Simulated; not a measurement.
## Electronic structure of C$_{2}$H$_{4}$AlF$_{2}$NO in real space

The calculation's input:

```
crystal:
  periodic: [false, false, false]
  atoms:
    - { symbol: "N", position_ang: [0.348, -1.6065, 2.1222] }
    - { symbol: Al, position_ang: [0.7248, -0.327, 0.7192] }
    - { symbol: C, position_ang: [0.0684, -0.1892, -1.1359] }
    - { symbol: C, position_ang: [-0.0615, 1.3, -0.8689] }
    - { symbol: F, position_ang: [0.5842, 2.0688, -1.7671] }
    - { symbol: F, position_ang: [-1.4828, 1.6201, -0.9281] }
    - { symbol: O, position_ang: [0.3725, 1.4664, 0.448] }
    - { symbol: H, position_ang: [-0.3224, -2.2411, 1.6923] }
    - { symbol: H, position_ang: [-0.2283, -1.0113, 2.8761] }
    - { symbol: H, position_ang: [-0.8309, -0.7578, -1.292] }
    - { symbol: H, position_ang: [0.8935, -0.3794, -1.8451] }
basis:
  gaussian: { orbitals: def2-SVP }
hamiltonian:
  xc: b3lyp
  dispersion: d4
relax:
  f_tol: 0.02
  max_steps: 50
output:
  orbitals: {}
```

Command:

```sh
dft run input.yaml --threads 2 --pin off --max-ram 3072MiB --backend cpu --events-out ev --progress --plain --runs-dir out
```

The fields are those of the run's last geometry, not of the input's.

Method: RKS B3LYP-D4/def2-SVP.

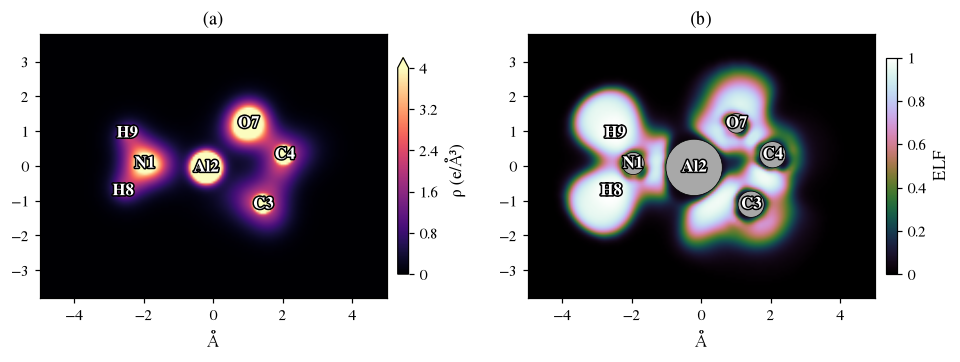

Figure 1. (a) total electron density; (b) electron localisation function on the plane of atoms Al2, N1 and H9. Grey discs cover the atomic cores in the ELF map.

What does the map show?

Answer. The section cuts through N, Al, C, O and H sites. C–O (1.38 Å): the density is about 2.3 e/Å³ at the midpoint, with its minimum of 2.1 e/Å³ about 0.5 Å from C; the ELF peaks at about 0.90 between the atoms: a shared but strongly polarised pair. C–C (1.55 Å): ρ at the midpoint is about 1.7 e/Å³; the ELF peaks at about 0.95 between the atoms: a covalent bond. Al–N (1.76 Å): the density is about 0.85 e/Å³ at the midpoint; the ELF peaks at about 0.90 in the valence shell of N, 0.7 Å from its nucleus, and is about 0.55 at the midpoint. Al–O (1.76 Å): the density is about 0.79 e/Å³ at the midpoint; the ELF peaks at about 0.90 in the valence shell of O, 0.6 Å from its nucleus, and is about 0.50 at the midpoint. C–Al (1.95 Å): ρ at the midpoint is about 0.69 e/Å³; the ELF peaks at about 0.95 in the valence shell of C, 0.7 Å from its nucleus, and is about 0.80 at the midpoint. The ELF also peaks beside O7, away from the bonds: lone-pair regions.

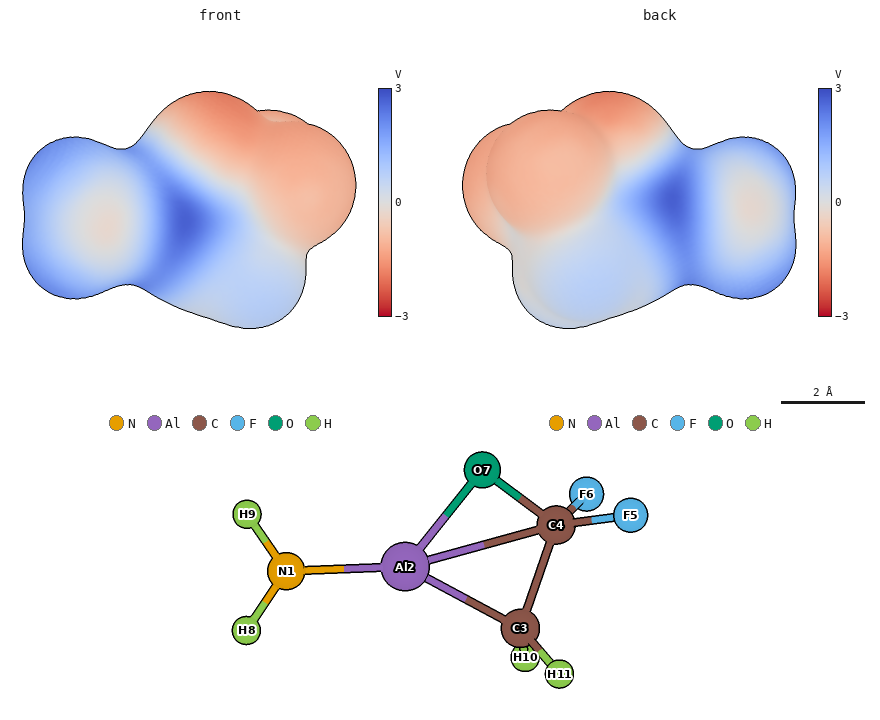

Figure 2. The electrostatic potential painted on the density surface at 0.002 e/bohr³, seen from the front and from behind; red is negative and blue positive. The bare structure is drawn below in the same view.

Where is the surface potential most negative and most positive?

Answer. The most negative region (about −1.8 V) lies over O7, the most positive (about +2.6 V) over Al2. O7 is a likely acceptor of a hydrogen bond.

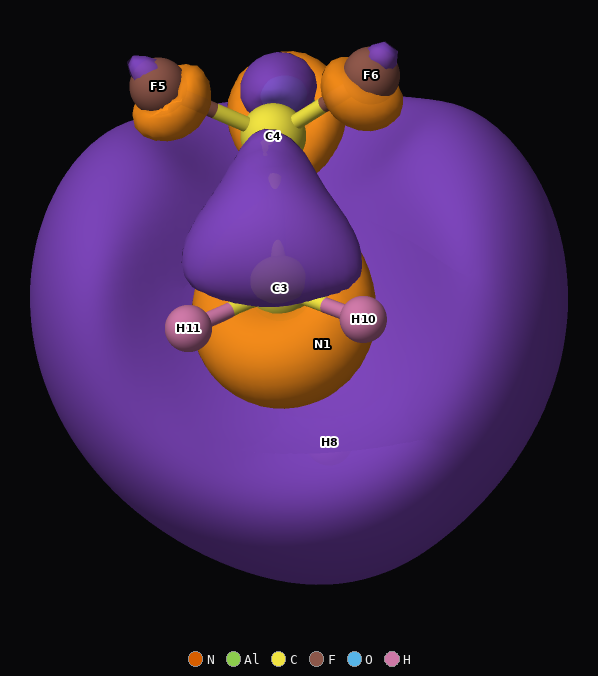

Figure 3. The LUMO at ±0.06 Å⁻³ᐟ² (orange and purple are the two phases), seen at an oblique angle.

Where does this orbital lie, and at what energy?

Answer. It lies mainly on Al2 (about 50 %), N1 (about 15 %), C3 (about 10 %), H8 (about 5 %) and H9 (about 5 %). Its energy is −0.72 eV.

Time and hardware: the B3LYP-D4/def2-SVP relaxation behind this (11 atoms in its input) took 37 s of wall time on 2 threads of Arm Neoverse V2, with a peak memory of 0.3 GiB. The host was shared, and the program was a development build.
